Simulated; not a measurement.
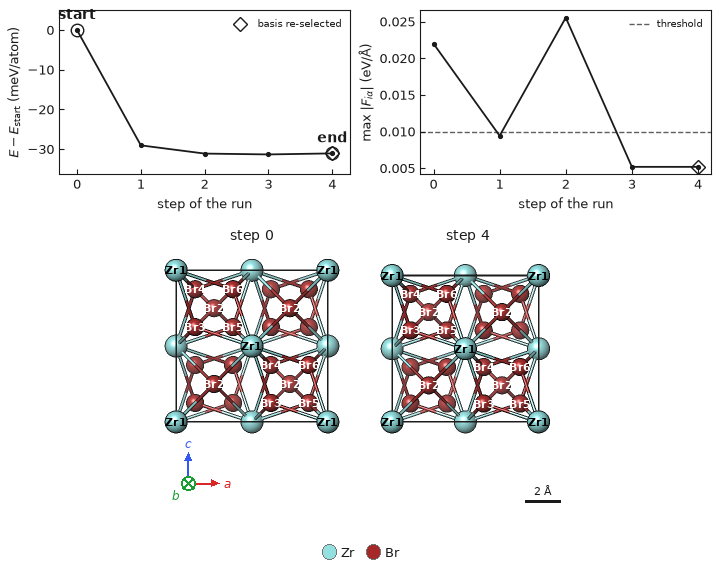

First and last geometry of a relaxation of crystalline ZrBr₅ (a generated structure, set up in F-43m), with the history of the run. The picture is a ball-and-stick view of the conventional cell (4 times the calculation's cell), seen along the b axis. Lengths and directions refer to the drawn axes.

Theory: DFT PBE, scalar-relativistic, plane waves, PAW. (plane-wave cutoff 420 eV; k-point mesh 8 × 8 × 8; occupations gaussian; smearing width 0.1 eV; collinear spin; cell and atoms relaxed; force threshold 0.01 eV/Å; at most 80 steps)

Did the run converge, and what did it change?

Answer. It converged. Over 3 accepted moves (4 points after the start) the energy falls by 31.1 meV per atom. Largest force component: 0.022 eV/Å at the start, 0.0052 eV/Å at the end. Pressure: −3.02 GPa at the start and 0.02 GPa at the end. At 1 point the geometry stayed and the basis and grid were re-selected for the new cell (energy shift of 0.3 meV per atom at most each time). The largest moves relative to the cell, 0.005 Å, are those of Br3, Br4, Br5 and Br6. Br6 goes along [−1 1 −1]. Zr stays in place. The drawn cell changes as follows: a = b = c 8.888 → 8.580 Å (−3.5 %); the volume changes by −10.0 %. Among the contacts that change: Zr1–Br2 3.849 → 3.715 Å, Zr1–Br3 3.685 → 3.556 Å. The space group stays F-43m (No. 216). Cost: 2.4 min on 1 thread of Intel(R) Xeon(R) Platinum 8488C (Sapphire Rapids), on a shared host, peak memory 0.64 GiB.

```tsv
step	E − E(0), meV/atom	largest force component, eV/Å	pressure, GPa	volume, Å³/atom	note
0	0.00	0.0220	-3.02	29.259	
1	-29.04	0.0094	-0.96	27.048	
2	-31.11	0.0255	0.31	26.124	
3	-31.32	0.0052	0.01	26.319	
4	-31.06	0.0052	0.02	26.319	same geometry, new basis
```
